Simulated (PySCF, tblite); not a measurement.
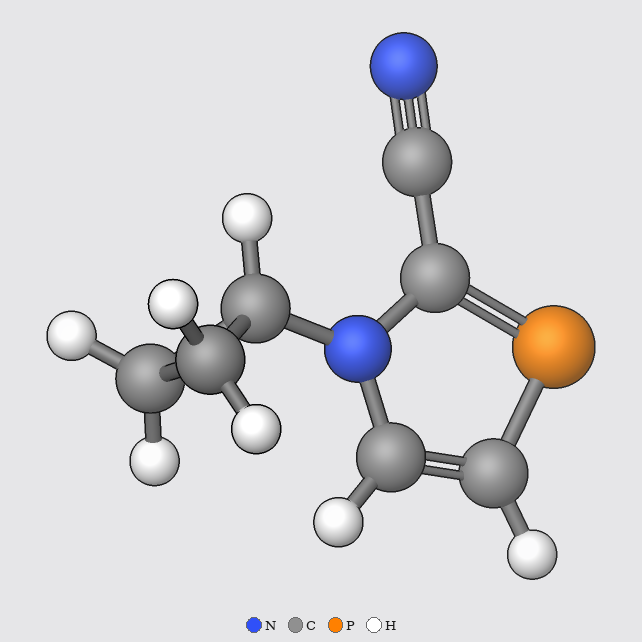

Rendered structure (ball-and-stick style). Double and triple bonds are drawn as two and three sticks.

Computed geometry: GFN2-xTB optimisation. A GFN2-xTB frequency run at this geometry shows a minimum.

Description:

It has 17 atoms: 7 carbon, 7 hydrogen, 2 nitrogen and 1 phosphorus (C7H7N2P). SMILES: `N#Cc1pccn1C1CC1`. Independent rings (smallest set): 1 of 3 members, 1 of 5 members, 1 of them aromatic. Among its groups: nitrile. Coordination, clear cases only: 1 C linear; 3 C trigonal planar; 1 P bent; 1 N trigonal planar.

More results for the same structure follow; atom numbers are the same in all pictures, views and colours differ.

Geometry

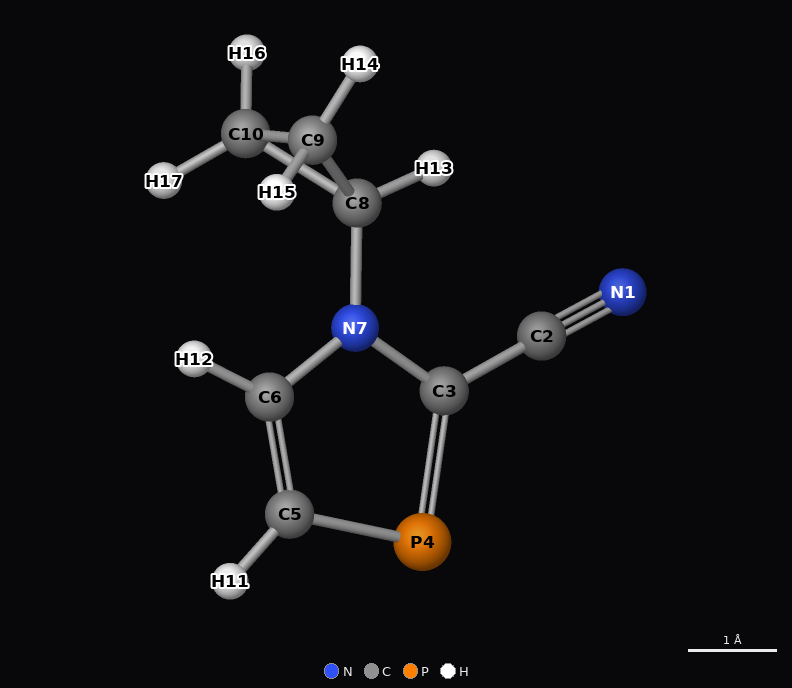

Numbered structure. A GFN2-xTB frequency run at this geometry shows a minimum.

List the bonds and their lengths. Leave out bonds to hydrogen.

```json
{"bond": "N1–C2", "length (Å)": "1.150", "order": "triple"}
{"bond": "C2–C3", "length (Å)": "1.394", "order": "single"}
{"bond": "C3–P4", "length (Å)": "1.743", "order": "aromatic"}
{"bond": "C3–N7", "length (Å)": "1.369", "order": "aromatic"}
{"bond": "P4–C5", "length (Å)": "1.751", "order": "aromatic"}
{"bond": "C5–C6", "length (Å)": "1.367", "order": "aromatic"}
{"bond": "C6–N7", "length (Å)": "1.348", "order": "aromatic"}
{"bond": "N7–C8", "length (Å)": "1.425", "order": "single"}
{"bond": "C8–C9", "length (Å)": "1.502", "order": "single"}
{"bond": "C8–C10", "length (Å)": "1.501", "order": "single"}
{"bond": "C9–C10", "length (Å)": "1.499", "order": "single"}
```

NMR shielding

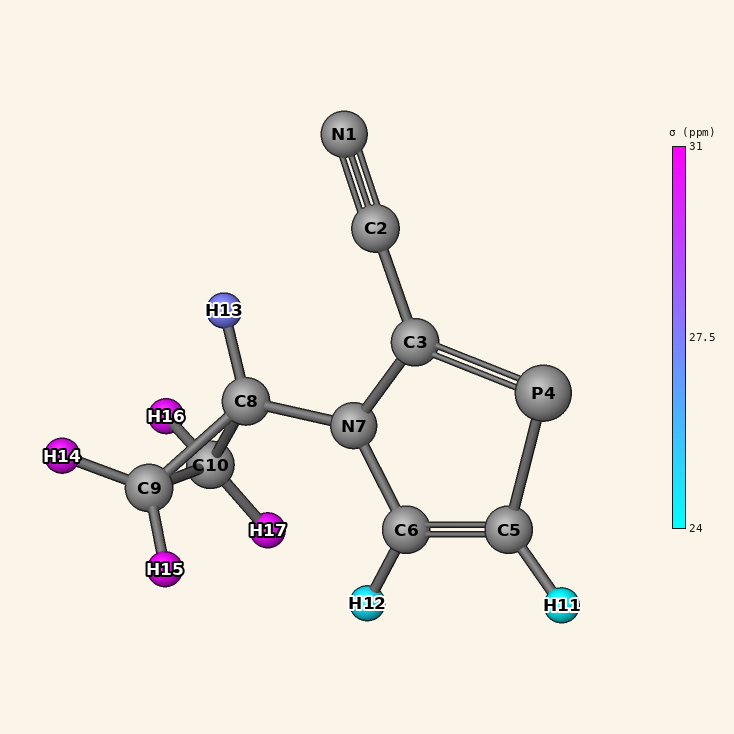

Atoms are coloured by their isotropic NMR shieldings (H only, the others grey). A GFN2-xTB frequency run at this geometry shows a minimum. Method: GIAO PBE0/pcSseg-1 NMR shielding, non-relativistic, gas phase (PySCF 2.14.0).

Which H atom is the most shielded (lowest chemical shift)?

Answer. H15 (30.73 ppm).

Which H atom is the least shielded (highest chemical shift)?

Answer. H11 (24.18 ppm).

How wide is the range of H shifts?

Answer. 6.55 ppm.

Give the isotropic NMR shieldings of the H atoms atom by atom.

| atom | σ (ppm) |
| --- | --- |
| H11 | 24.18 |
| H12 | 24.71 |
| H13 | 27.47 |
| H14 | 30.46 |
| H15 | 30.73 |
| H16 | 30.46 |
| H17 | 30.61 |

Electronic properties

A GFN2-xTB frequency run at this geometry shows a minimum. Method: PBE0/pcSseg-1, gas phase (PySCF 2.14.0).

Computed properties:

- dipole moment: 5.74 D
- HOMO energy (Kohn–Sham orbital): −6.90 eV
- LUMO energy (Kohn–Sham orbital): −1.60 eV
- HOMO–LUMO gap: 5.30 eV

Charges

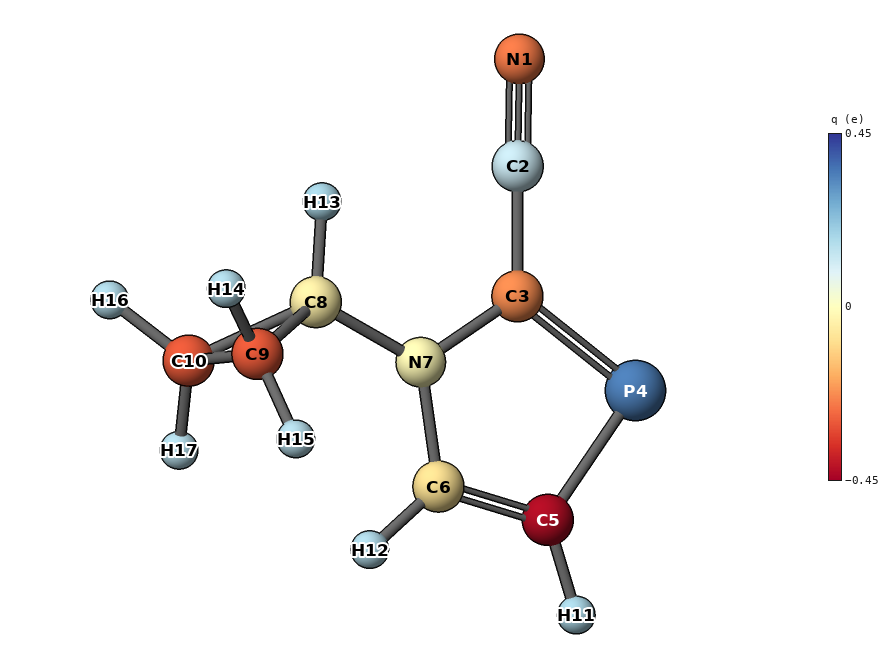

Atoms are coloured by their IAO charges. A GFN2-xTB frequency run at this geometry shows a minimum. Properties computed with PBE0/pcSseg-1, gas phase (PySCF 2.14.0).

Which atom carries the highest charge (most positive or least negative)?

Answer. P4 (0.34 e).

And the lowest?

Answer. C5 (−0.42 e).

Give the IAO charges atom by atom.

```csv
atom,value (e)
N1,−0.25
C2,0.13
C3,−0.22
P4,0.34
C5,−0.42
C6,−0.08
N7,−0.02
C8,−0.04
C9,−0.29
C10,−0.29
H11,0.17
H12,0.16
H13,0.18
H14,0.16
H15,0.16
H16,0.16
H17,0.16
```

Quadrupole coupling

A GFN2-xTB frequency run at this geometry shows a minimum. Electric field gradients from the ground-state density, PBE0/pcSseg-1 (PySCF 2.14.0), non-relativistic apart from any core potentials.

Give the largest field-gradient component, the quadrupole coupling constant and the asymmetry for 14N at N1 (Q = 20.44 mb), 14N at N7 (Q = 20.44 mb), 2H at H11 (Q = 2.86 mb), 2H at H12 (Q = 2.86 mb), 2H at H13 (Q = 2.86 mb), 2H at H14 (Q = 2.86 mb).

| atom | V_zz (a.u.) | e²qQ/h (MHz) | η |
| --- | --- | --- | --- |
| N1 | −0.940 | −4.51 | 0.32 |
| N7 | −0.541 | −2.60 | 0.22 |
| H11 | 0.343 | 0.231 | 0.07 |
| H12 | 0.335 | 0.225 | 0.11 |
| H13 | 0.304 | 0.204 | 0.17 |
| H14 | 0.331 | 0.222 | 0.07 |

The geometry is semi-empirical. Around P such bond lengths and angles can be off by a tenth of an ångström or more and by several degrees, and values that hang on the shape move with them.

Wall-clock with 17 atoms in the input: PBE0/pcSseg-1 NMR shielding in PySCF, 39 s, on one thread of Arm Neoverse V1. Time covers all that its run computed. The hosts were shared with other jobs.
